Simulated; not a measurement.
## Electronic structure of GeH5NSe (SMILES [NH2][GeH2][SeH]) in real space

Input file:

```
crystal:
  periodic: [false, false, false]
  atoms:
    - {symbol: Ge, position_ang: [-0.126454, -0.589501, 1.281755]}
    - {symbol: "N", position_ang: [-1.697052, -0.760188, 2.198820]}
    - {symbol: Se, position_ang: [-0.776522, -0.146350, -0.940086]}
    - {symbol: H, position_ang: [-2.263206, 0.080862, 2.261809]}
    - {symbol: H, position_ang: [-1.624933, -1.197340, 3.113308]}
    - {symbol: H, position_ang: [0.811214, 0.565266, 1.708673]}
    - {symbol: H, position_ang: [0.594364, -1.941146, 1.427340]}
    - {symbol: H, position_ang: [0.319020, 0.814214, -1.139504]}
basis:
  gaussian: {orbitals: def2-TZVPD}
total_charge: 0
hamiltonian: {xc: pbe0}
output: {forces: true, orbitals: {seedname: orbitals}}
```

Command:

```sh
dft run input.yaml --threads 2 --pin off --max-ram 4350MiB --events-out events.jsonl --progress --plain --runs-dir runs
```

Geometry: PBE0-D3(BJ)/def2-SVP.

The calculation used isolated molecule in a Gaussian basis; Kohn-Sham density functional theory, functional PBE0.

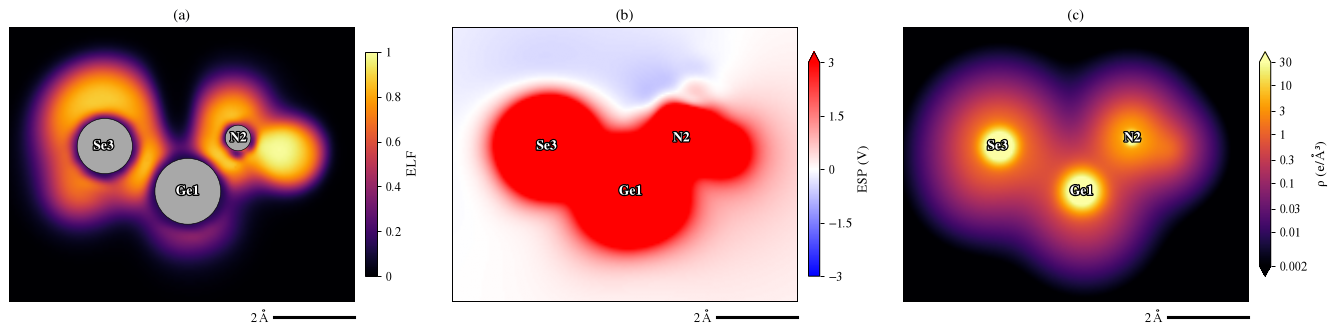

Figure 1. (a) ELF; (b) electrostatic potential; (c) electron density on the plane of atoms N2, Ge1 and Se3. Grey discs cover the atomic cores in the ELF map.

### Interpret the plot.

The plane passes through Ge, N and Se nuclei. Ge–N (1.83 Å): the density is about 0.99 e/Å³ at the midpoint; the ELF peaks at about 0.90 in the valence shell of N, 0.6 Å from its nucleus, and is about 0.45 at the midpoint. Ge–Se (2.36 Å): ρ is about 0.66 e/Å³ halfway; the ELF peaks at about 0.85 in the valence shell of Se, 1.1 Å from its nucleus, and is about 0.85 at the midpoint. The ELF also peaks beside Se3, away from the bonds: lone-pair regions. In this plane, outside the dense part of the molecule, the potential is most negative (−0.7 V) near N2.

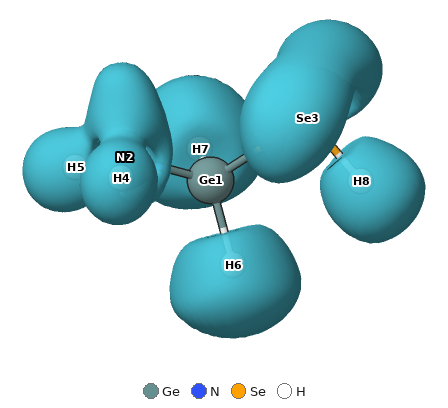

Figure 2. Isosurface of the ELF at 0.75 (cyan), seen from one side. Core shells and regions of very low density are left out.

### Describe the localisation domains.

The ELF exceeds this value in three regions around hydrogen nuclei, one region on Se in which the atom's valence shell and bonds are merged and one joined region spread over several atoms (H, N), in which their bonds and any lone pairs are merged.

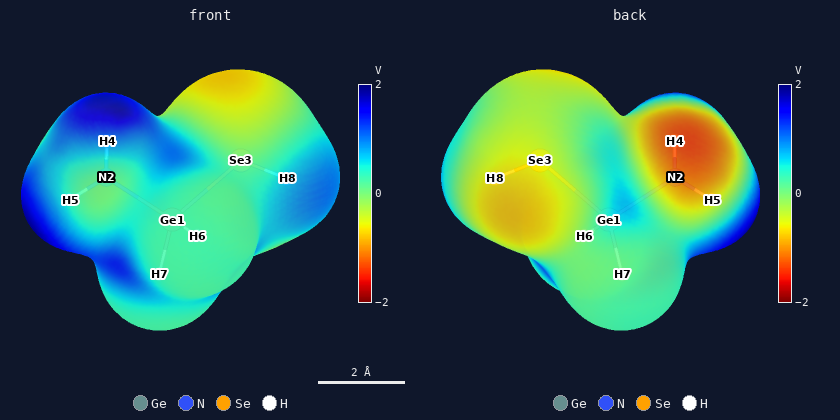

Figure 3. The molecular electrostatic potential painted on the density surface at 0.002 e/bohr³, seen from the front and from behind; red is negative and blue positive.

### Which sites attract a positive test charge, and which a negative one?

A positive charge is drawn to the negative regions and a negative charge to the positive ones. The most negative region (about −1.3 V, or −30 kcal/mol for a unit charge) lies over N2, the most positive (about +1.8 V, or +42 kcal/mol for a unit charge) over H4 and H5. N2 is a likely acceptor of a hydrogen bond.

### What dipole moment does the calculation give?

Its dipole moment is 2.06 D.

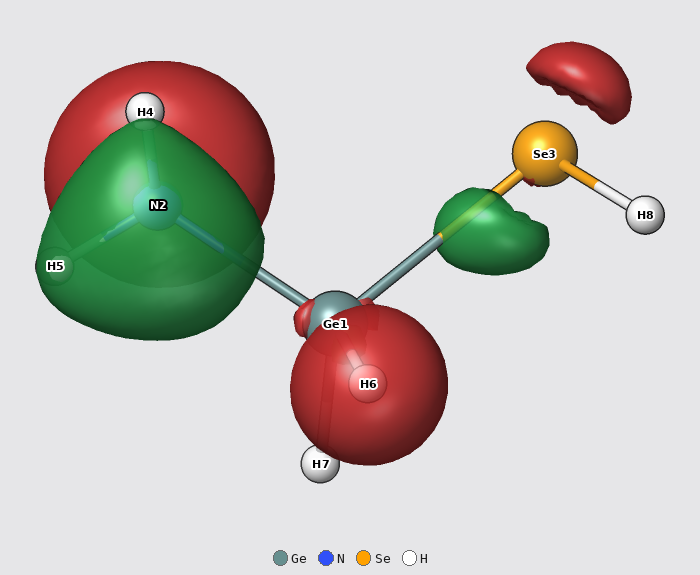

Figure 4. The HOMO−1 at ±0.15 Å⁻³ᐟ² (green and red are the two phases), seen across its widest extent.

### Where does this orbital lie, and at what energy?

By Hirshfeld shares it lies mainly on N2 (about 60 %), Ge1 (about 10 %), Se3 (about 10 %) and H6 (about 10 %). Its energy is −7.56 eV.

Cost: the run behind this (8 atoms in its input) needed 15 s of wall time on 2 threads of Intel Xeon at 2.5 GHz (Skylake/Cascade Lake). The host was shared, and the program was a development build.
